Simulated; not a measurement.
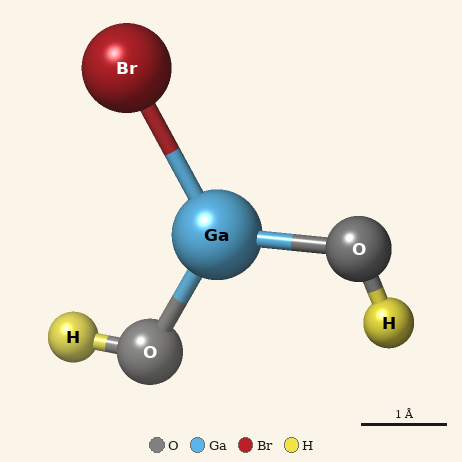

The picture shows the input geometry.

The calculation was set up as follows.

```yaml
crystal:
  periodic: [false, false, false]
  atoms:
    - {symbol: O, position_ang: [-0.234449, 1.469746, -0.198379]}
    - {symbol: Ga, position_ang: [-0.090418, -0.296216, -0.120179]}
    - {symbol: O, position_ang: [1.046309, -1.012314, 1.028028]}
    - {symbol: Br, position_ang: [-1.322107, -1.653818, -1.449856]}
    - {symbol: H, position_ang: [-0.872355, 1.776904, -0.846796]}
    - {symbol: H, position_ang: [1.515019, -0.348202, 1.540882]}
basis:
  gaussian: {orbitals: def2-SVP}
hamiltonian: {xc: {name: BLYP}, dispersion: d3bjatm}
md: {timestep: 2 fs, n_steps: 50, ensemble: nvt_langevin, temperature: 300, initial_velocities: maxwell_boltzmann, friction: 0.01, seed: 647}
```

Command:

```sh
dft run in.yaml --threads 4 --pin off --events-out ev --progress --plain --max-ram 10444MiB
```

Output (its end):

```
mean field -126537.27814744 eV, -4650.1592018707 hartree, gradient 7.4e-5 eV, S^2 0.000000; 1 other end points of the search recorded, 0 dependent functions left out
the calculation of the forces begins
reference -126537.27846167 eV, -4650.1592134185 hartree; 42, 42 occupied and 60, 60 virtual orbitals, 1102 factors
md step    50: t =   100.00 fs  T =   297.5 K  F+E_penalty+E_count = -126537.50947189 eV  E_kin = 0.230765 eV  (28 SCF iters, 3 dispersion substeps)
Total energy: -126537.50978612 eV, -4650.1677144352 hartree
Atom 0 at    -0.431799     1.493177    -0.423417 Å, force     0.585845     0.652767     0.565898 eV/Å
Atom 1 at    -0.105623    -0.226777    -0.134098 Å, force    -0.813936    -1.028029    -1.309991 eV/Å
Atom 2 at     1.365054    -0.860592     0.649015 Å, force     0.415270     0.854072     1.019918 eV/Å
Atom 3 at    -1.426980    -1.721005    -1.478324 Å, force     0.417398     0.407539     0.580163 eV/Å
Atom 4 at    -1.245956     1.705356    -0.894629 Å, force    -0.525762    -0.061387    -0.296523 eV/Å
Atom 5 at     1.685411    -0.128007     1.256310 Å, force    -0.078816    -0.824963    -0.559464 eV/Å
Dipole moment:    -0.055407     0.406312     0.271042 e Å
```

The run converged.

Timing: a run of the calculation behind this (6 atoms in its input) needed 17 s (wall time) on 4 threads of AMD EPYC 9R45. The host was shared, so the time is rough. The program was a development build.
